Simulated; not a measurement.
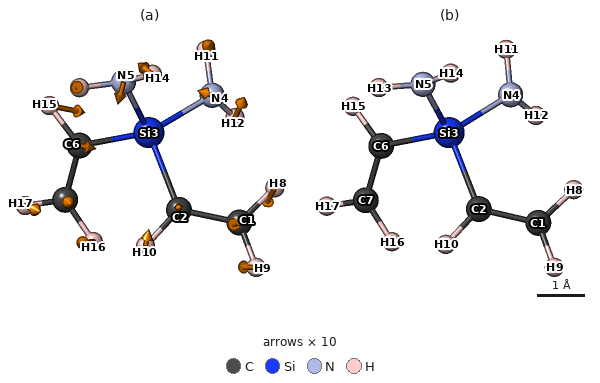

The structure of C4H10N2Si before (left) and after (right) a relaxation, at one scale. The orange arrows give the displacements, 10 times their true length.

A ball-and-stick model, seen at a tilt.

The start comes from PBE-D4/def2-SVP.

All numbers below come from RKS PBE0-D4/def2-TZVP.

Input file:
```yaml
crystal:
  periodic: [false, false, false]
  atoms:
    - {symbol: C, position_ang: [1.171283, -1.668119, 1.520662]}
    - {symbol: C, position_ang: [1.003544, -0.434810, 0.999147]}
    - {symbol: Si, position_ang: [-0.021508, -0.088586, -0.544555]}
    - {symbol: N, position_ang: [-1.022657, -1.508399, -0.762757]}
    - {symbol: N, position_ang: [0.843417, 0.071436, -2.057562]}
    - {symbol: C, position_ang: [-0.903170, 1.561873, -0.320600]}
    - {symbol: C, position_ang: [-1.070241, 2.178076, 0.868124]}
    - {symbol: H, position_ang: [0.677053, -2.547271, 1.069982]}
    - {symbol: H, position_ang: [1.809350, -1.860273, 2.401912]}
    - {symbol: H, position_ang: [1.539169, 0.406289, 1.480437]}
    - {symbol: H, position_ang: [-1.557156, -1.556051, -1.634988]}
    - {symbol: H, position_ang: [-1.610768, -1.801311, 0.022416]}
    - {symbol: H, position_ang: [1.246209, 0.988681, -2.267520]}
    - {symbol: H, position_ang: [1.515151, -0.663772, -2.297452]}
    - {symbol: H, position_ang: [-1.352537, 2.039017, -1.214072]}
    - {symbol: H, position_ang: [-0.657791, 1.757286, 1.802862]}
    - {symbol: H, position_ang: [-1.628447, 3.125534, 0.974164]}
basis:
  gaussian: {orbitals: def2-TZVP}
hamiltonian: {xc: pbe0, dispersion: d4}
relax: {f_tol: 0.005, max_steps: 150}
```

Command:
```bash
dft run in.yaml --threads 8 --pin off --events-out ev --progress --plain --max-ram 20889MiB
```

Q: Summarise the run.

A: The energy falls by 10.5 kJ/mol in 7 accepted moves (9 points after the start). The largest force component goes from 0.57 to 0.0026 eV/Å. The line search rejected the trial steps at points 3, 5 of the run, counted from 0. The atom that moves furthest after the best rigid fit is H16 (0.11 Å). Largest moves by element: H 0.11 Å, C 0.06 Å, N 0.05 Å, Si 0.01 Å. Near-neighbour distances that change, for instance: Si3–N4 1.751 → 1.719 Å, C2–Si3 1.885 → 1.866 Å, C1–C2 1.350 → 1.331 Å, Si3–C6 1.885 → 1.866 Å. Bond angles that change, for instance: Si3–N4–H12 117.7° → 120.1°, Si3–N5–H13 117.0° → 119.3°, Si3–N5–H14 117.4° → 119.7°.

Time and hardware: a run of the PBE0-D4/def2-TZVP relaxation behind this (17 atoms in its input) took 1.7 min on 8 threads of Intel Xeon at 2.5 GHz. The host was shared, and the program was a development build.
